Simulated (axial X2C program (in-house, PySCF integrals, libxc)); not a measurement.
# BiF: relativistic diatomic calculation

System: BiF, single determinant with Ω = 1 (not the lowest found).
Method: PBE0, two-component X2C with atomic mean-field Coulomb and Gaunt terms, Bi dyall-cv3z, F dyall-av3z (cores contracted) (axial X2C program (in-house, PySCF integrals, libxc)).

## Input
```
{"zs": [83, 9], "q": 0, "bas": ["dyall-cv3z", "dyall-av3z"], "levels": ["PBE0", "HF", "PBE50"], "cc": true, "r0": 2.15, "thr": -1.0, "nmax": 90, "npts": 10, "nst": 2, "ntry": 6}
```

The line is the task of a batch: nuclear charges, charge, bases, the levels to run, a first guess of the distance and further settings. This report covers PBE0 with spin-orbit coupling. The log is that of the reference distance 2.068 Å, started from orbitals converged before.

Hardware: 1 thread of Intel Xeon (Emerald Rapids), 16 GiB of memory available, shared host.

Launched within a batch (the task file carries these settings):
```bash
python <driver script> task.json out
```

## Output
```
two-component X2C + atomic mean field  PBE0
basis functions 209  fitting functions 1132  grid points 5080
iter        total energy     max residual
   1     -21642.844928736     2.26e-05
   2     -21642.844928755     2.20e-05
   3     -21642.844928766     6.44e-06
   4     -21642.844928770     2.84e-06
   5     -21642.844928771     2.47e-06
converged
one-electron -29943.03841825  Coulomb 8544.16376275  exact exchange -101.90597985  xc functional -312.11652901  nuclear repulsion 191.14863470  atomic mean-field constant -21.09639911
```

## The points of the curve

```
R (Å)    E (hartree)  dipole (D; origin at the first atom, positive when the second is positive)  highest filled (eV)  lowest empty (eV)
1.944  −21642.842107                                                                       −2.62                −5.44              −3.48
2.006  −21642.845018                                                                       −3.01                −5.54              −3.62
2.068  −21642.844929                                                                       −3.38                −5.64              −3.76
2.140  −21642.842097                                                                       −3.80                −5.75              −3.92
2.213  −21642.837228                                                                       −4.20                −5.86              −4.07
```

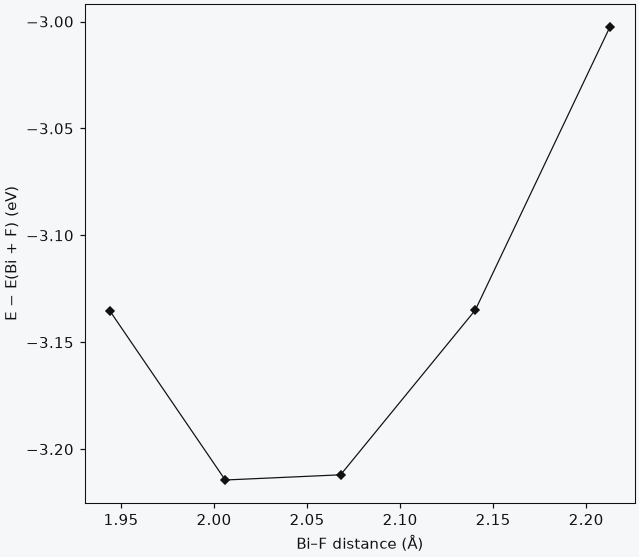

Figure 1. Energy at 5 bond lengths, for one set of occupations held fixed; the line joins the points. A polynomial of degree 3 through 5 points gives rₑ = 2.034 Å, ωₑ = 534.7 cm⁻¹ and Bₑ = 0.2340 cm⁻¹. The minimum lies 3.22 eV below Bi + F, each computed as one determinant at the same level.

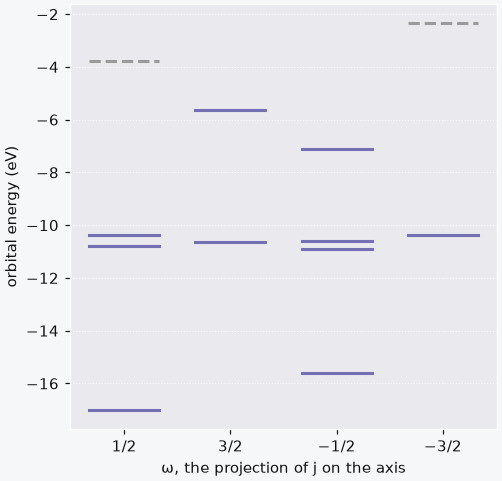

Figure 2. Orbital energies near the frontier at 2.07 Å, filled (solid) and empty (dashed). The highest filled spinor (3/2; 90 % Bi p, 6 % F p) lies at −5.64 eV, the lowest empty one (1/2; 84 % Bi p, 10 % F p) at −3.76 eV.

## Key numbers

| quantity | value |
| --- | --- |
| outcome | converged |
| bond length rₑ | 2.034 Å |
| ωₑ | 534.7 cm⁻¹ |
| energy at the minimum | −21642.84530 hartree |
| depth below the fragments | 3.22 eV |
| wall time | 5 s |
| peak memory | 0.8 GiB |

## Remarks

To bear in mind: 5 of the 10 points asked for were kept.
